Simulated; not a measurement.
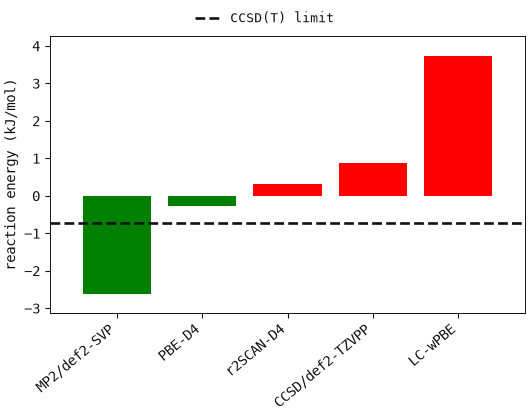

Electronic reaction energy of C₂H₇NTe (CNC[TeH]) + CH₄Cl₂InN (C[NH][In]([Cl])[Cl]) → C₂H₆Cl₂InN (C[N](C)[In]([Cl])[Cl]) + CH₅NTe (NC[TeH]) (SMILES in brackets) at several levels (functionals in def2-TZVPP unless a basis is named), isolated molecules at PBE0-D4 triple-zeta geometries, minima by their frequencies, no zero-point or thermal terms. The line is frozen-core CCSD(T) at the basis limit (MP2 extrapolated from triple and quadruple zeta, plus CCSD(T) less MP2 in a smaller set). No dispersion term is added to LC-wPBE. The distance of MP2/def2-SVP and CCSD/def2-TZVPP to the limit includes basis error. Core potentials past Kr.

> Which level comes closest to the line (CCSD(T) limit), and which misses most?

Closest PBE-D4 (−0.3 kJ/mol), against −0.7 kJ/mol; farthest LC-wPBE (3.7 kJ/mol).

> What do zero-point energy and temperature add?

Zero-point change −0.6 kJ/mol; at 298.15 K and 1 bar the CCSD(T) limit plus thermal terms gives an enthalpy of reaction of −1.1 and a free energy of 1.5 kJ/mol (harmonic PBE0-D4 modes, ideal gas).

Caveats: outer-core shells are correlated without core-valence functions, which makes the correlated values less sure; spin-orbit coupling is left out, and with In and Te it can shift these values; one conformer of each flexible molecule.
